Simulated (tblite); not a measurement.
## Geometry relaxation of CH$_{11}$NO$_{2}$Si$_{3}$

The run: geometry relaxation of CH$_{11}$NO$_{2}$Si$_{3}$. Method and program: GFN2-xTB geometry optimisation, gas phase (tblite 0.8.0).

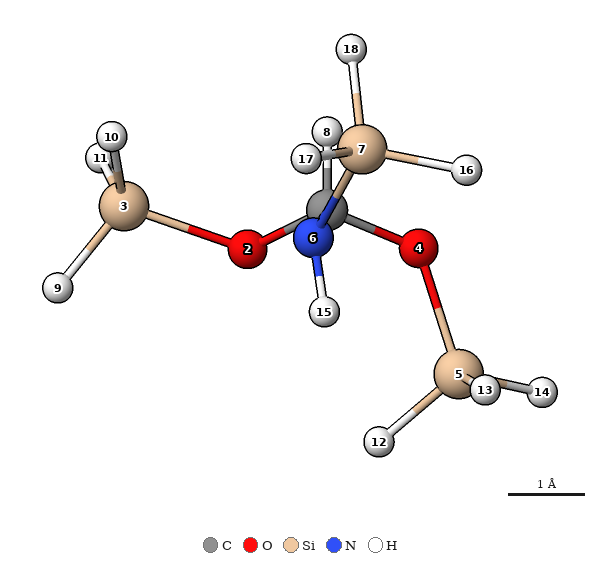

Fig. 1: The starting structure (ball-and-stick view, seen at a tilt; atoms are numbered from 1 in the order of the input).

## The input
```
{"job": {"kind": "relax", "xc": "GFN2-xTB", "basis": "xTB"}, "charge": 0, "multiplicity": 1}
C     -0.900966    -0.419557    -0.868466
O     -1.548765    -0.921886    -2.003275
Si    -1.249563    -2.469518    -2.742536
O     -1.557745     0.714829    -0.393385
Si    -1.614368     2.276738    -1.209889
N      0.439160    -0.072200    -1.215170
Si     1.687878    -0.232471     0.116834
H     -0.880921    -1.151808    -0.126740
H     -1.048407    -2.302848    -4.129400
H     -0.065692    -3.048886    -2.161502
H     -2.360703    -3.329396    -2.538692
H     -1.885018     2.104808    -2.605582
H     -0.348747     2.887477    -1.071903
H     -2.621799     3.088972    -0.633556
H      0.547819     0.750113    -1.809522
H      1.726750     0.975661     0.897336
H      2.959027    -0.475576    -0.453284
H      1.306635    -1.341800     0.947755
```

The first line tells a small driver script what to run in tblite; the rest is the geometry in Å.

Machine: 1 CPU thread, shared host.

Launched with:
```bash
OMP_NUM_THREADS=1 python <driver script> task.json out
```

## What the program printed
```
step      E/eV     max force
  0    -656.33020    3.303
  1    -656.85284    1.252
  2    -656.94891    0.810
  3    -656.98559    0.610
  4    -657.06494    0.596
  5    -657.10842    0.669
  6    -657.18001    0.595
  7    -657.20324    0.464
  8    -657.22024    0.306
  9    -657.23486    0.304
 10    -657.24737    0.310
 11    -657.25597    0.193
 12    -657.26199    0.158
 13    -657.26714    0.171
 14    -657.27209    0.179
 15    -657.27586    0.142
 16    -657.27853    0.109
 17    -657.28065    0.098
 18    -657.28238    0.091
 19    -657.28381    0.088
 20    -657.28517    0.087
 21    -657.28673    0.107
 22    -657.28833    0.082
 23    -657.28960    0.072
 24    -657.29061    0.078
 25    -657.29173    0.079
 26    -657.29310    0.084
 27    -657.29458    0.101
 28    -657.29597    0.088
 29    -657.29727    0.084
 30    -657.29863    0.087
 31    -657.29998    0.081
 32    -657.30106    0.080
 33    -657.30189    0.072
 34    -657.30273    0.078
 35    -657.30378    0.090
 36    -657.30515    0.102
 37    -657.30686    0.104
 38    -657.30881    0.112
 39    -657.31090    0.115
 40    -657.31314    0.101
 41    -657.31562    0.119
 42    -657.31786    0.124
 43    -657.32021    0.110
 44    -657.32310    0.150
 45    -657.32647    0.142
 46    -657.32956    0.136
 47    -657.33233    0.117
 48    -657.33479    0.113
 49    -657.33705    0.159
 50    -657.33948    0.133
 51    -657.34279    0.150
 52    -657.34521    0.132
 53    -657.34782    0.099
 54    -657.35002    0.118
 55    -657.35162    0.118
 56    -657.35323    0.104
 57    -657.35469    0.099
 58    -657.35643    0.114
 59    -657.35772    0.111
 60    -657.35989    0.090
 61    -657.36141    0.093
 62    -657.36269    0.091
 63    -657.36372    0.080
 64    -657.36492    0.087
 65    -657.36620    0.086
 66    -657.36736    0.089
 67    -657.36834    0.089
 68    -657.36918    0.062
 69    -657.36984    0.070
 70    -657.37037    0.060
 71    -657.37080    0.041
 72    -657.37117    0.032
 73    -657.37139    0.033
 74    -657.37181    0.044
 75    -657.37223    0.052
 76    -657.37264    0.038
 77    -657.37286    0.024
 78    -657.37296    0.020
 79    -657.37304    0.019
 80    -657.37315    0.024
 81    -657.37327    0.024
 82    -657.37339    0.023
 83    -657.37349    0.022
 84    -657.37357    0.016
 85    -657.37363    0.015
 86    -657.37369    0.018
 87    -657.37374    0.020
 88    -657.37381    0.018
 89    -657.37393    0.024
 90    -657.37410    0.035
 91    -657.37429    0.036
 92    -657.37446    0.033
 93    -657.37460    0.029
 94    -657.37476    0.028
 95    -657.37496    0.031
 96    -657.37515    0.030
 97    -657.37529    0.028
 98    -657.37539    0.023
 99    -657.37549    0.024
100    -657.37563    0.027
101    -657.37579    0.028
102    -657.37595    0.031
103    -657.37609    0.027
104    -657.37625    0.035
105    -657.37646    0.040
106    -657.37676    0.040
107    -657.37718    0.051
108    -657.37763    0.050
109    -657.37801    0.043
110    -657.37829    0.036
111    -657.37847    0.036
112    -657.37865    0.034
113    -657.37883    0.039
114    -657.37908    0.046
115    -657.37929    0.055
116    -657.37954    0.049
117    -657.37976    0.042
118    -657.37999    0.048
119    -657.38018    0.036
120    -657.38033    0.034
121    -657.38047    0.027
122    -657.38062    0.034
123    -657.38079    0.044
124    -657.38097    0.044
125    -657.38116    0.041
126    -657.38137    0.032
127    -657.38162    0.037
128    -657.38184    0.041
129    -657.38216    0.047
130    -657.38250    0.043
131    -657.38294    0.051
132    -657.38341    0.050
133    -657.38380    0.083
134    -657.38375    0.083
135    -657.38451    0.050
136    -657.38483    0.049
137    -657.38578    0.064
138    -657.38632    0.067
139    -657.38708    0.074
140    -657.38768    0.070
141    -657.38821    0.053
142    -657.38854    0.048
143    -657.38890    0.053
144    -657.38917    0.034
145    -657.38940    0.055
146    -657.38958    0.047
147    -657.38975    0.034
148    -657.38986    0.034
149    -657.38995    0.026
150    -657.39006    0.025
151    -657.39017    0.024
152    -657.39027    0.020
153    -657.39033    0.017
154    -657.39039    0.015
155    -657.39046    0.018
156    -657.39053    0.022
157    -657.39060    0.027
158    -657.39069    0.025
159    -657.39080    0.022
160    -657.39092    0.025
161    -657.39103    0.022
162    -657.39110    0.030
163    -657.39117    0.018
164    -657.39123    0.019
165    -657.39141    0.042
166    -657.39158    0.057
167    -657.39186    0.062
168    -657.39211    0.048
169    -657.39230    0.030
170    -657.39237    0.053
171    -657.39255    0.036
172    -657.39271    0.025
173    -657.39294    0.028
174    -657.39319    0.029
175    -657.39343    0.030
176    -657.39357    0.024
177    -657.39361    0.028
178    -657.39370    0.018
179    -657.39377    0.018
180    -657.39386    0.024
181    -657.39393    0.029
182    -657.39402    0.024
183    -657.39414    0.017
184    -657.39421    0.017
185    -657.39427    0.020
186    -657.39434    0.020
187    -657.39441    0.031
188    -657.39449    0.025
189    -657.39459    0.016
190    -657.39464    0.014
191    -657.39470    0.017
192    -657.39475    0.026
193    -657.39483    0.027
194    -657.39491    0.021
195    -657.39499    0.020
196    -657.39508    0.020
197    -657.39520    0.031
198    -657.39537    0.032
199    -657.39553    0.027
200    -657.39567    0.024
201    -657.39567    0.024
202    -657.39766    0.046
203    -657.39819    0.047
204    -657.39849    0.038
205    -657.39877    0.036
206    -657.39880    0.024
207    -657.39884    0.018
208    -657.39889    0.008
```

## Trajectory as extended XYZ (Å, eV, eV/Å), 6 of the 27 frames kept, from step=0 to step=208
```
18
Properties=species:S:1:pos:R:3:forces:R:3 step=0 energy=-656.33020
C    -0.9010   -0.4196   -0.8685    0.1070   2.3860  -2.2820
O    -1.5488   -0.9219   -2.0033    0.2480  -1.6170  -0.6360
Si   -1.2496   -2.4695   -2.7425    0.0450   2.2390   1.6360
O    -1.5577    0.7148   -0.3934   -0.5140   1.3780  -1.0040
Si   -1.6144    2.2767   -1.2099   -0.1450  -2.8340   0.7350
N     0.4392   -0.0722   -1.2152    2.1320  -0.6570   1.6240
Si    1.6879   -0.2325    0.1168   -2.0980   0.4500  -1.4570
H    -0.8809   -1.1518   -0.1267   -0.0740  -1.0880   1.4130
H    -1.0484   -2.3028   -4.1294    0.1280   0.4640  -1.0310
H    -0.0657   -3.0489   -2.1615    0.3820  -0.1500   0.2680
H    -2.3607   -3.3294   -2.5387   -0.8300  -0.3960   0.3230
H    -1.8850    2.1048   -2.6056   -0.1270  -0.1980  -0.6380
H    -0.3487    2.8875   -1.0719    1.1380   0.5220   0.2180
H    -2.6218    3.0890   -0.6336   -0.6660   0.1520   0.6480
H     0.5478    0.7501   -1.8095   -0.3770  -0.5840   0.2450
H     1.7268    0.9757    0.8973    0.0200   0.4790   0.3540
H     2.9590   -0.4756   -0.4533    0.8380  -0.1470  -0.6430
H     1.3066   -1.3418    0.9478   -0.2070  -0.3980   0.2270
18
Properties=species:S:1:pos:R:3:forces:R:3 step=40 energy=-657.31314
C    -0.8447   -0.3985   -0.9350   -0.0460   0.0360  -0.0080
O    -1.3783   -0.8321   -2.1274   -0.0420  -0.0180  -0.0440
Si   -1.2736   -2.3413   -2.7313    0.0140  -0.0310   0.0030
O    -1.4779    0.7577   -0.5526   -0.0690   0.0360   0.0530
Si   -1.6179    2.1998   -1.2946    0.0640  -0.0240  -0.0320
N     0.5541   -0.2753   -1.0774    0.0490  -0.0680   0.0230
Si    1.6652   -0.1914    0.2329    0.0330   0.0420   0.0230
H    -1.0446   -1.1227   -0.1304    0.0300  -0.0590   0.0410
H    -1.3065   -2.0722   -4.1620   -0.0070   0.0220   0.0170
H    -0.0362   -2.9879   -2.2845   -0.0320  -0.0020  -0.0660
H    -2.4207   -3.1275   -2.2715    0.0010   0.0040   0.0320
H    -1.9404    2.0755   -2.7174   -0.0400  -0.0020   0.0470
H    -0.3527    2.9377   -1.1831    0.0200   0.0090  -0.0060
H    -2.6714    2.7826   -0.4709    0.0480  -0.0500  -0.0610
H     0.7718    0.2113   -1.9316    0.0250   0.0820  -0.0340
H     1.5635    1.0349    1.0368   -0.0240  -0.0630   0.0290
H     2.9531   -0.2345   -0.4577    0.0180   0.0030   0.0160
H     1.4417   -1.3836    1.0569   -0.0420   0.0860  -0.0340
18
Properties=species:S:1:pos:R:3:forces:R:3 step=80 energy=-657.37315
C    -0.7165   -0.4528   -0.9677   -0.0060   0.0020  -0.0040
O    -1.2110   -0.8056   -2.1996    0.0060   0.0000  -0.0070
Si   -1.4054   -2.2966   -2.8178    0.0230  -0.0030  -0.0040
O    -1.3696    0.6804   -0.5375    0.0050  -0.0010   0.0150
Si   -1.5347    2.0719   -1.3721   -0.0080  -0.0040   0.0000
N     0.6893   -0.3000   -1.0395   -0.0010  -0.0060  -0.0010
Si    1.6226   -0.0845    0.3965   -0.0040  -0.0140   0.0160
H    -0.9298   -1.2330   -0.2193    0.0020   0.0030   0.0130
H    -1.9482   -1.9180   -4.1131    0.0020  -0.0110   0.0090
H    -0.1251   -3.0056   -2.8926   -0.0170   0.0040  -0.0070
H    -2.3306   -3.0731   -1.9876    0.0050  -0.0060  -0.0050
H    -2.0487    1.8532   -2.7219   -0.0140   0.0120   0.0000
H    -0.2431    2.7648   -1.4710    0.0140   0.0130  -0.0090
H    -2.4656    2.7451   -0.4799    0.0090  -0.0020   0.0030
H     0.9293    0.2640   -1.8418   -0.0010  -0.0020  -0.0040
H     1.2478    1.0642    1.2274   -0.0050   0.0120   0.0040
H     2.9783    0.0796   -0.1222   -0.0020  -0.0040  -0.0090
H     1.4458   -1.3213    1.1586   -0.0090   0.0060  -0.0090
18
Properties=species:S:1:pos:R:3:forces:R:3 step=128 energy=-657.38184
C    -0.7633   -0.4453   -0.9648   -0.0110  -0.0120  -0.0030
O    -1.2789   -0.7856   -2.1920   -0.0080  -0.0130   0.0050
Si   -1.3042   -2.2789   -2.8434    0.0060   0.0010   0.0400
O    -1.3505    0.7191   -0.5272    0.0250  -0.0050  -0.0180
Si   -1.5307    2.1004   -1.3745   -0.0170  -0.0220  -0.0290
N     0.6497   -0.3631   -1.0344   -0.0090   0.0210   0.0080
Si    1.5538   -0.1133    0.4159    0.0050  -0.0120   0.0300
H    -1.0113   -1.2135   -0.2142   -0.0090  -0.0090   0.0190
H    -1.9889   -1.9665   -4.0867    0.0030   0.0200  -0.0030
H     0.0489   -2.8103   -3.0215   -0.0060   0.0210  -0.0140
H    -2.0483   -3.1871   -1.9653   -0.0060  -0.0060  -0.0160
H    -2.3673    1.9052   -2.5568    0.0000   0.0130   0.0160
H    -0.2350    2.6437   -1.8047    0.0150  -0.0050  -0.0060
H    -2.1352    2.8993   -0.3201   -0.0180   0.0050  -0.0080
H     0.9174    0.1801   -1.8423    0.0030  -0.0020  -0.0160
H     1.2304    1.1045    1.1657    0.0050   0.0140   0.0000
H     2.9280   -0.0693   -0.0759    0.0150   0.0000  -0.0020
H     1.2698   -1.2867    1.2412    0.0060  -0.0090  -0.0020
18
Properties=species:S:1:pos:R:3:forces:R:3 step=168 energy=-657.39211
C    -0.8112   -0.4288   -0.8595    0.0120   0.0230   0.0100
O    -1.3853   -0.7572   -2.0617    0.0010   0.0020   0.0110
Si   -1.2143   -2.1525   -2.8825    0.0160  -0.0080  -0.0440
O    -1.2750    0.8029   -0.4602   -0.0100   0.0220   0.0080
Si   -1.5639    2.0552   -1.4678   -0.0340   0.0000  -0.0010
N     0.6044   -0.4673   -0.9482    0.0140   0.0030  -0.0080
Si    1.5408   -0.1872    0.4797   -0.0090  -0.0050   0.0060
H    -1.1130   -1.1493   -0.0798   -0.0030   0.0010  -0.0100
H    -2.0791   -1.8340   -4.0089    0.0130   0.0030   0.0070
H     0.1815   -2.3868   -3.2619   -0.0280  -0.0010   0.0070
H    -1.6886   -3.2809   -2.0792    0.0020  -0.0080   0.0190
H    -2.6829    1.7834   -2.3659    0.0030  -0.0020   0.0000
H    -0.3785    2.3851   -2.2700    0.0070  -0.0020  -0.0030
H    -1.8495    3.0659   -0.4595    0.0080  -0.0150  -0.0020
H     0.8967    0.0343   -1.7748    0.0080  -0.0040  -0.0180
H     1.3032    1.0990    1.1404    0.0110   0.0100   0.0180
H     2.9138   -0.2631   -0.0173   -0.0200  -0.0110  -0.0030
H     1.1856   -1.2861    1.3764    0.0100  -0.0070   0.0020
18
Properties=species:S:1:pos:R:3:forces:R:3 step=208 energy=-657.39889
C    -0.7442   -0.3193   -0.8548    0.0000   0.0000   0.0000
O    -1.3142   -0.6505   -2.0615    0.0000   0.0000   0.0000
Si   -1.1604   -2.0668   -2.8527    0.0010  -0.0040  -0.0030
O    -1.1635    0.9379   -0.4919    0.0000   0.0000   0.0000
Si   -1.7357    2.0263   -1.5702    0.0010  -0.0020   0.0030
N     0.6688   -0.4122   -0.9212    0.0000   0.0000   0.0000
Si    1.6007   -0.3285    0.5329   -0.0010   0.0000   0.0010
H    -1.0839   -1.0188   -0.0714    0.0000   0.0000   0.0000
H    -2.0111   -1.7580   -3.9921    0.0050  -0.0020   0.0050
H     0.2322   -2.3347   -3.2157   -0.0070   0.0010   0.0020
H    -1.6581   -3.1642   -2.0181    0.0020   0.0060  -0.0040
H    -3.0243    1.6161   -2.1212   -0.0030  -0.0010  -0.0010
H    -0.7847    2.2541   -2.6633    0.0020   0.0010  -0.0030
H    -1.8233    3.1638   -0.6655    0.0000   0.0020   0.0020
H     1.0030    0.1263   -1.7079    0.0000  -0.0010   0.0010
H     1.4249    0.8895    1.3295    0.0000  -0.0010  -0.0010
H     2.9705   -0.4308    0.0346    0.0000   0.0000   0.0000
H     1.1878   -1.4979    1.3094    0.0000   0.0010   0.0000
```

## Results in brief

| quantity | value |
| --- | --- |
| outcome | converged |
| total energy | −657.3989 eV |
| wall time | 6.9 s |
| peak memory | 0.18 GiB |

Hardware: one thread of AMD EPYC 7R43. The machine was shared with other jobs.
